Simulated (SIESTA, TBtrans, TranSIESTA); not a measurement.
**Green-function transport: Sb chain with a C atom bridging one bond**

How does Sb chain with a C atom bridging one bond carry current as the voltage rises? The current runs along the third cell vector; the first and last atoms are layers of the leads.

Method: PBEsol, numerical atomic orbitals (SZP), PseudoDojo norm-conserving files converted to PSML; Green functions with half-infinite leads, in the first sound run; inputs show where later runs differ, in SIESTA 5.4.2, TranSIESTA 5.4.2 and TBtrans 5.4.2.

## (1) Starting point

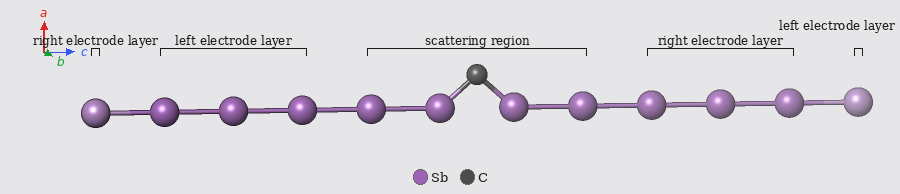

The starting structure, seen from the side, with the c axis across the page (antimony purple, carbon dark grey). Some periodic images of atoms are drawn too.

The cell holds 11 atoms: 10 Sb and 1 C. Cell: a = 9.000 Å, b = 9.000 Å, c = 27.700 Å, α = 90.0°, β = 90.0°, γ = 90.0°. Regions: left electrode layer, 3 atoms (3 Sb); scattering region, 5 atoms (4 Sb and 1 C); right electrode layer, 3 atoms (3 Sb). Vacuum lies along a and b. The structure's axis is c.

Coordinates:

```xyz
11
Lattice="9.0000 0.0000 0.0000 0.0000 9.0000 0.0000 0.0000 0.0000 27.7000" Properties=species:S:1:pos:R:3
Sb    4.5000    4.5000    1.3750
Sb    4.5000    4.5000    4.1250
Sb    4.5000    4.5000    6.8750
Sb    4.5000    4.5000    9.6250
Sb    4.5000    4.5000   12.3750
C     5.8059    4.5000   13.8500
Sb    4.5000    4.5000   15.3250
Sb    4.5000    4.5000   18.0750
Sb    4.5000    4.5000   20.8250
Sb    4.5000    4.5000   23.5750
Sb    4.5000    4.5000   26.3250
```

## (2) One principal layer of the lead

The half-infinite leads enter through self-energies, which come from the Hamiltonian of one bulk principal layer. This run also gives the lead's Fermi level, to which the junction is matched.

The input, ELEC.fdf:

```
SystemLabel ELEC
NumberOfAtoms 3
NumberOfSpecies 2
%block ChemicalSpeciesLabel
  1 51 Sb
  2 6 C
%endblock ChemicalSpeciesLabel
LatticeConstant 1.0 Ang
%block LatticeVectors
  9.000000 0.000000 0.000000
  0.000000 9.000000 0.000000
  0.000000 0.000000 8.250000
%endblock LatticeVectors
AtomicCoordinatesFormat Ang
%block AtomicCoordinatesAndAtomicSpecies
  4.500000 4.500000 1.375000 1
  4.500000 4.500000 4.125000 1
  4.500000 4.500000 6.875000 1
%endblock AtomicCoordinatesAndAtomicSpecies
XC.Functional GGA
XC.Authors PBEsol
PAO.BasisSize SZP
PAO.EnergyShift 0.01 Ry
PAO.SplitNorm 0.15
Mesh.Cutoff 250 Ry
ElectronicTemperature 300 K
Spin non-polarized
MaxSCFIterations 200
SCF.MustConverge true
SCF.DM.Tolerance 0.0001
SCF.H.Tolerance 0.001 eV
SCF.Mixer.Method Pulay
SCF.Mixer.Weight 0.1
SCF.Mixer.History 10
WriteMullikenPop 1
%block kgrid.MonkhorstPack
  1 0 0 0.0
  0 1 0 0.0
  0 0 38 0.0
%endblock kgrid.MonkhorstPack
Diag.ParallelOverK true
TS.HS.Save true
TS.DE.Save true
```

On the command line:

```console
$ OMP_NUM_THREADS=1 mpirun -n 2 siesta ELEC.fdf > main.lead.out
```

Output:

```text
[set-up: chosen lines alone; mixer, timer, moment and ruler lines and repeats of a warning are left out throughout]
                           *  WELCOME TO SIESTA  *
reinit: Reading from file ELEC.fdf
reinit: System Label: ELEC
Semicore shell(s) with 10 electrons included in the valence for Sb
%block PAO.Basis                 # Define Basis set
# WARNING: This information might be incomplete!
Sb                    4                    # Species label, number of l-shells
 n=5   0   1                         # n, l, Nzeta
   5.296
   1.000
 n=5   1   1                         # n, l, Nzeta
   6.776
   1.000
 n=4   2   1                         # n, l, Nzeta
   3.101
   1.000
 n=5   2   1                         # n, l, Nzeta
   6.776
   1.000
C                     2                    # Species label, number of l-shells
 n=2   0   1                         # n, l, Nzeta
   4.484
   1.000
 n=2   1   1 P   1                   # n, l, Nzeta, Polarization, NzetaPol
   5.414
   1.000
%endblock PAO.Basis
siesta: System type = chain
initatomlists: Number of atoms, orbitals, and projectors:      3    42    54
redata: Spin configuration                          = none
redata: Mesh Cutoff                                 =   250.0000 Ry
redata: Max. number of SCF Iter                     =      200
Total number of electrons:    45.000000
siesta: k-grid: Number of k-points = 20
Attempting to read DM from file... Failed...
InitMesh: MESH = 90 x 90 x 80 = 648000
InitMesh: Mesh cutoff (required, used) =   250.000   259.881 Ry
[...]
iscf     Eharris(eV)        E_KS(eV)     FreeEng(eV)     dDmax    Ef(eV) dHmax(eV)
   scf:    1    -7405.121783    -7402.051988    -7402.058664  0.526132 -3.707059  3.204112
   scf:    2    -7402.128005    -7402.090288    -7402.096941  0.009243 -3.809506  2.802207
   scf:    3    -7402.276067    -7402.191111    -7402.197950  0.049099 -4.475090  0.134925
   scf:    4    -7402.191097    -7402.191154    -7402.197990  0.004269 -4.522051  0.050782
   scf:    5    -7402.191380    -7402.191283    -7402.198137  0.002141 -4.511936  0.012651
   scf:    6    -7402.191296    -7402.191290    -7402.198135  0.000535 -4.506458  0.010236
   scf:    7    -7402.191279    -7402.191285    -7402.198139  0.000441 -4.510900  0.006615
   scf:    8    -7402.191287    -7402.191286    -7402.198140  0.000075 -4.510032  0.000495
SCF Convergence by DM+H criterion
max |DM_out - DM_in|         :     0.0000749948
max |H_out - H_in|      (eV) :     0.0004947920
SCF cycle converged after 8 iterations
[...]
siesta: E_KS(eV) =            -7402.1913
[...]
Max    0.001459    constrained
[...]
siesta: Final energy (eV):
siesta:  Band Struct. =   -1126.959619
siesta:       Kinetic =    4337.310405
siesta:       Hartree =    4797.154200
siesta:         Edftu =       0.000000
siesta:       Eso     =       0.000000
siesta:    Ext. field =       0.000000
siesta:         Exch. =   -1719.981116
siesta:         Corr. =    -112.561864
siesta:     Bulk bias =       0.000000
siesta:   Exch.-corr. =   -1832.542980
siesta:  Ion-electron =  -13935.890840
siesta:       Ion-ion =    -768.222070
siesta:       Ekinion =       0.000000
siesta: D3 dispersion =       0.000000
siesta:         Total =   -7402.191286
siesta:         Fermi =      -4.510032
[...]
WARNING: BASIS_ENTHALPY and BASIS_HARRIS_ENTHALPY files are deprecated. They will be removed in future releases.
[...]
Mulliken Atomic Populations:
Atom #   charge [q] valence [e]  Species
     1    -0.000000   15.000000  Sb
     2     0.000001   14.999999  Sb
     3    -0.000000   15.000000  Sb
--------------------
 Total    -0.000000
[...]
Job completed
Job completed
```

Wall time 4.1 s (2 MPI ranks of Arm Neoverse V2, shared host); peak memory 0.41 GiB.

This step gave:

```yaml
free_energy: -7402.1981 eV
fermi_energy: -4.510 eV
orbitals: 42
largest_coupling_past_the_next_principal_layer: 0 eV
```

SIESTA lists orbital radii in bohr. The longest on the lead's atoms, 6.78 bohr, is 3.59 Å, so two such orbitals overlap up to 7.17 Å; the nearest atoms of layers two apart are 11.00 Å apart. The projectors of the pseudopotentials let the Hamiltonian reach a little farther than the overlap.

A principal layer may touch only the next one. The stored Hamiltonian has no element past the next layer.

## (3) Self-consistent junction, 0 V, case first run

This step: PBEsol, numerical atomic orbitals (SZP), PseudoDojo norm-conserving files converted to PSML; open system by non-equilibrium Green functions (TranSIESTA 5.4.2).

Now the junction itself. A periodic cycle gives a start, then the density is found from Green functions with open boundaries, summed on a complex contour that starts below the deepest valence shell.

The input, DEV.fdf:

```
SystemLabel DEV
NumberOfAtoms 11
NumberOfSpecies 2
%block ChemicalSpeciesLabel
  1 51 Sb
  2 6 C
%endblock ChemicalSpeciesLabel
LatticeConstant 1.0 Ang
%block LatticeVectors
  9.000000 0.000000 0.000000
  0.000000 9.000000 0.000000
  0.000000 0.000000 27.700000
%endblock LatticeVectors
AtomicCoordinatesFormat Ang
%block AtomicCoordinatesAndAtomicSpecies
  4.500000 4.500000 1.375000 1
  4.500000 4.500000 4.125000 1
  4.500000 4.500000 6.875000 1
  4.500000 4.500000 9.625000 1
  4.500000 4.500000 12.375000 1
  5.805862 4.500000 13.850000 2
  4.500000 4.500000 15.325000 1
  4.500000 4.500000 18.075000 1
  4.500000 4.500000 20.825000 1
  4.500000 4.500000 23.575000 1
  4.500000 4.500000 26.325000 1
%endblock AtomicCoordinatesAndAtomicSpecies
XC.Functional GGA
XC.Authors PBEsol
PAO.BasisSize SZP
PAO.EnergyShift 0.01 Ry
PAO.SplitNorm 0.15
Mesh.Cutoff 250 Ry
ElectronicTemperature 300 K
Spin non-polarized
MaxSCFIterations 200
SCF.MustConverge true
SCF.DM.Tolerance 0.002
SCF.H.Tolerance 0.03 eV
TS.SCF.DM.Tolerance 0.0001
TS.SCF.H.Tolerance 2.205e-04 Ry
SCF.Mixer.Method Pulay
SCF.Mixer.Weight 0.1
SCF.Mixer.History 10
WriteMullikenPop 1
%block kgrid.MonkhorstPack
  1 0 0 0.0
  0 1 0 0.0
  0 0 6 0.0
%endblock kgrid.MonkhorstPack
%block TS.Elecs
  Left
  Right
%endblock TS.Elecs
%block TS.Elec.Left
  HS ELEC.TSHS
  DM-init bulk
  chemical-potential Left
  semi-inf-direction -A3
  electrode-position 1
  bulk true
  Eta 0.0001 eV
  Out-of-core true
  tbt.Out-of-core false
%endblock TS.Elec.Left
%block TS.Elec.Right
  HS ELEC.TSHS
  DM-init bulk
  chemical-potential Right
  semi-inf-direction +A3
  electrode-position end -1
  bulk true
  Eta 0.0001 eV
  Out-of-core true
  tbt.Out-of-core false
%endblock TS.Elec.Right
%block TS.ChemPots
  Left
  Right
%endblock TS.ChemPots
%block TS.ChemPot.Left
  mu V/2
  contour.eq
    begin
      C-Left
      T-Left
    end
%endblock TS.ChemPot.Left
%block TS.Contour.C-Left
  part circle
  from -50.0 eV + V/2 to -10 kT + V/2
  points 25
  method g-legendre
%endblock TS.Contour.C-Left
%block TS.Contour.T-Left
  part tail
  from prev to inf
  points 10
  method g-fermi
%endblock TS.Contour.T-Left
%block TS.ChemPot.Right
  mu -V/2
  contour.eq
    begin
      C-Right
      T-Right
    end
%endblock TS.ChemPot.Right
%block TS.Contour.C-Right
  part circle
  from -50.0 eV - V/2 to -10 kT - V/2
  points 25
  method g-legendre
%endblock TS.Contour.C-Right
%block TS.Contour.T-Right
  part tail
  from prev to inf
  points 10
  method g-fermi
%endblock TS.Contour.T-Right
TS.Elecs.Neglect.Principal true
TS.Contours.Eq.Pole 2.5 eV
%block TS.Contours.nEq
  neq
%endblock TS.Contours.nEq
%block TS.Contour.nEq.neq
  part line
  from -|V|/2 - 5 kT to |V|/2 + 5 kT
  delta 0.02 eV
  method mid-rule
%endblock TS.Contour.nEq.neq
SaveElectrostaticPotential true
DM.UseSaveDM true
SolutionMethod transiesta
TS.Voltage 0 eV
TS.SCF.dQ.Converge false
TS.Contours.nEq.Eta 0.005 eV
```

On the command line:

```console
$ OMP_NUM_THREADS=1 mpirun -n 2 siesta DEV.fdf > main.scf0.out
```

Output:

```text
[set-up: chosen lines alone; mixer, timer, moment and ruler lines and repeats of a warning are left out throughout]
                           *  WELCOME TO SIESTA  *
reinit: Reading from file DEV.fdf
reinit: System Label: DEV
Semicore shell(s) with 10 electrons included in the valence for Sb
# WARNING: This information might be incomplete!
siesta: System type = chain
initatomlists: Number of atoms, orbitals, and projectors:     11   149   188
redata: Spin configuration                          = none
redata: Mesh Cutoff                                 =   250.0000 Ry
redata: Max. number of SCF Iter                     =      200
Total number of electrons:   154.000000
siesta: k-grid: Number of k-points = 4
ts: Voltage                                         =    0.0000 Volts
ts: Electronic temperature                          =  300.000000 K
ts: Solution method                                 =    BTD
ts:           >> Electrodes <<
ts: >> Left
ts:   Semi-infinite direction for electrode         = negative wrt. E3
ts:   Chemical shift                                =    0.000000 eV
ts:   Electronic temperature                        =  300.000000 K
ts:   Bulk H, S in electrode region                 =    T
ts: >> Right
ts:   Semi-infinite direction for electrode         = positive wrt. E3
ts:   Chemical shift                                =    0.000000 eV
ts:   Electronic temperature                        =  300.000000 K
ts:   Bulk H, S in electrode region                 =    T
ts:            >> Residual contour <<
ts:    Number of poles                              =   16
ts:          >> Equilibrium contour <<
 Left principal cell is perfect!
 Right principal cell is perfect!
Attempting to read DM, EDM from TSDE file... Failed...
Attempting to read DM from file... Failed...
transiesta: Initialization run using siesta
InitMesh: MESH = 90 x 90 x 270 = 2187000
InitMesh: Mesh cutoff (required, used) =   250.000   262.585 Ry
[...]
iscf     Eharris(eV)        E_KS(eV)     FreeEng(eV)     dDmax    Ef(eV) dHmax(eV)
   scf:    1   -24815.131324   -24824.339173   -24824.370169  0.762275 -3.768244 13.647917
   scf:    2   -24826.552120   -24829.312155   -24829.340581  0.523561 -3.684998 11.518435
   scf:    3   -24832.137158   -24831.133947   -24831.165183  0.061316 -3.809391  6.293367
   scf:    4   -24832.005858   -24831.929045   -24831.954155  0.194554 -3.960095  4.435192
   scf:    5   -24832.334886   -24832.209024   -24832.232434  0.041718 -4.120916  2.338823
   scf:    6   -24830.443106   -24831.610897   -24831.628282  0.164309 -4.459277  5.387557
   scf:    7   -24832.076953   -24832.325749   -24832.347416  0.205932 -4.533963  1.086525
   scf:    8   -24832.334273   -24832.352364   -24832.373630  0.039621 -4.551766  0.284532
   scf:    9   -24832.352390   -24832.353742   -24832.375096  0.007824 -4.553927  0.175413
   scf:   10   -24832.333092   -24832.349972   -24832.372004  0.030476 -4.564184  0.474880
   scf:   11   -24832.354745   -24832.356159   -24832.377895  0.019951 -4.559232  0.083322
   scf:   12   -24832.355872   -24832.356224   -24832.378018  0.003861 -4.561036  0.045319
   scf:   13   -24832.356380   -24832.356335   -24832.378087  0.001772 -4.561905  0.002610
SCF Convergence by DM+H criterion
max |DM_out - DM_in|         :     0.0017717936
max |H_out - H_in|      (eV) :     0.0026096874
SCF cycle converged after 13 iterations
[...]
*  WELCOME TO TRANSIESTA  *
[...]
transiesta: Initializing bulk DM in electrodes.
[...]
transiesta: Charge distribution, target =    154.00000
Total charge                  [Q]  :    154.00595
Device                        [D]  :     63.12185
Left                          [E1] :    44.13194
Left                 / device [C1] :     0.87608
Right                         [E2] :    44.13194
Right                / device [C2] :     0.87608
Other                         [O]  :      0.86806
Excess charge                [dQ]  :  5.95007E-03
ts-q:         D        E1        C1        E2        C2         dQ
ts-q:    63.182    44.132     0.871    44.132     0.871  0.571E-01
[...]
iscf     Eharris(eV)        E_KS(eV)     FreeEng(eV)     dDmax    Ef(eV) dHmax(eV)
ts-scf:    1   -30381.635031   -30381.443868   -30381.443868  0.035672 -4.561905  0.746090
ts-q:    63.002    44.132     0.867    44.132     0.867 -0.131E+00
ts-scf:    2   -30379.444158   -30380.521449   -30380.521449  0.047686 -4.561905  1.141331
ts-q:    63.124    44.132     0.870    44.132     0.870 -0.329E-02
ts-scf:    3   -30381.814800   -30381.177355   -30381.177355  0.024071 -4.561905  0.057966
ts-q:    63.127    44.132     0.870    44.132     0.870 -0.852E-03
ts-scf:    4   -30381.189788   -30381.183485   -30381.183485  0.000568 -4.561905  0.046802
ts-q:    63.129    44.132     0.868    44.132     0.868 -0.311E-02
ts-scf:    5   -30381.111747   -30381.147761   -30381.147761  0.002643 -4.561905  0.009599
ts-q:    63.129    44.132     0.868    44.132     0.868 -0.253E-02
ts-scf:    6   -30381.173867   -30381.160796   -30381.160796  0.001249 -4.561905  0.003306
ts-q:    63.129    44.132     0.868    44.132     0.868 -0.214E-02
ts-scf:    7   -30381.166363   -30381.163564   -30381.163564  0.000229 -4.561905  0.004172
ts-q:    63.129    44.132     0.868    44.132     0.868 -0.251E-02
ts-scf:    8   -30381.158893   -30381.161244   -30381.161244  0.000123 -4.561905  0.000984
ts-q:    63.129    44.132     0.868    44.132     0.868 -0.272E-02
ts-scf:    9   -30381.157894   -30381.159578   -30381.159578  0.000146 -4.561905  0.001807
ts-q:    63.129    44.132     0.868    44.132     0.868 -0.231E-02
ts-scf:   10   -30381.164022   -30381.161783   -30381.161783  0.000059 -4.561905  0.001759
SCF Convergence by DM+H criterion
max |DM_out - DM_in|         :     0.0000588906
max |H_out - H_in|      (eV) :     0.0017591401
     Q(TS) - Q(dev)          :    -0.0023099357
SCF cycle converged after 10 iterations
[...]
siesta: E_KS(eV) =           -24832.3755
[...]
Max    3.110142    constrained
[...]
Max    3.110142    constrained
[...]
transiesta: Charge distribution, target =    154.00000
Total charge                  [Q]  :    153.99769
Device                        [D]  :     63.12905
Left                          [E1] :    44.13194
Left                 / device [C1] :     0.86835
Right                         [E2] :    44.13194
Right                / device [C2] :     0.86835
Other                         [O]  :      0.86806
Excess charge                [dQ]  : -2.30994E-03
[...]
siesta: Final energy (eV):
siesta:  Band Struct. =   -3824.288786
siesta:       Kinetic =   14563.255559
siesta:       Hartree =   16352.722080
siesta:         Edftu =       0.000000
siesta:       Eso     =       0.000000
siesta:    Ext. field =       0.000000
siesta:         Exch. =   -5784.272828
siesta:         Corr. =    -380.592511
siesta:     Bulk bias =       0.000000
siesta:   Exch.-corr. =   -6164.865338
siesta:  Ion-electron =  -47288.921569
siesta:       Ion-ion =   -2294.566235
siesta:       Ekinion =       0.000000
siesta: D3 dispersion =       0.000000
siesta:         Total =  -24832.375504
ts:         E-dN  =       0.000000
ts:     Band Stru =   -1573.625069
ts:       Kinetic =    5893.664548
ts:      Ion-elec =  -44168.116837
ts:         Total =  -30381.161783
siesta:         Fermi =      -4.561905
siesta: Atomic forces (eV/Ang):
siesta:      1   -0.000119    0.000000    0.002101
siesta:      2   -0.008078    0.000000   -0.012605
siesta:      3    0.091563    0.000000   -0.070443
siesta:      4   -0.015465    0.000000   -0.317729
siesta:      5   -1.624684    0.000000   -3.002255
siesta:      6    3.110142    0.000000   -0.000003
siesta:      7   -1.624685    0.000000    3.002251
siesta:      8   -0.015464    0.000000    0.317728
siesta:      9    0.091563    0.000000    0.070445
siesta:     10   -0.008078    0.000000    0.012608
siesta:     11   -0.000119    0.000000   -0.002099
siesta: ----------------------------------------
siesta:    Tot   -0.003422    0.000000    0.000000
[...]
WARNING: BASIS_ENTHALPY and BASIS_HARRIS_ENTHALPY files are deprecated. They will be removed in future releases.
[...]
Mulliken Atomic Populations:
Atom #   charge [q] valence [e]  Species
     1    -0.000000   15.000000  Sb
     2     0.000219   14.999781  Sb
     3    -0.000364   15.000364  Sb
     4    -0.019584   15.019584  Sb
     5     0.360156   14.639844  Sb
     6    -0.678542    4.678542  C
     7     0.360156   14.639844  Sb
     8    -0.019585   15.019585  Sb
     9    -0.000364   15.000364  Sb
    10     0.000219   14.999781  Sb
    11    -0.000000   15.000000  Sb
--------------------
 Total     0.002310
[...]
dhscf: Vacuum level (max, mean) =    0.135516    0.017609 eV
[...]
Job completed
Job completed
```

Wall time 24 s (2 MPI ranks); peak memory 0.65 GiB.

This step gave:

* orbitals: 149
* excess charge of the open region: -0.00231 e

The open region is not held to a fixed charge; it ends 0.0023 electron under neutrality, which is small. The largest force on an atom between the electrode layers and over 3 Å from them is 3.4 eV/Å, so this geometry lies far from its minimum at this level.

(Continued in part 2 of 4.)

[Logs are printed without paths, hosts, clocks, repeated set-up lines and the standing remarks that a program may print on its own settings, such as how far it seeks lower states.]

[Hosts, paths, dates, database ids (printed as entryN), source tags and the programs' standing remarks are cut or masked in the printed files.]

[The hand estimate by Mott's formula is printed only where it lies within 25 % of the full integral.]
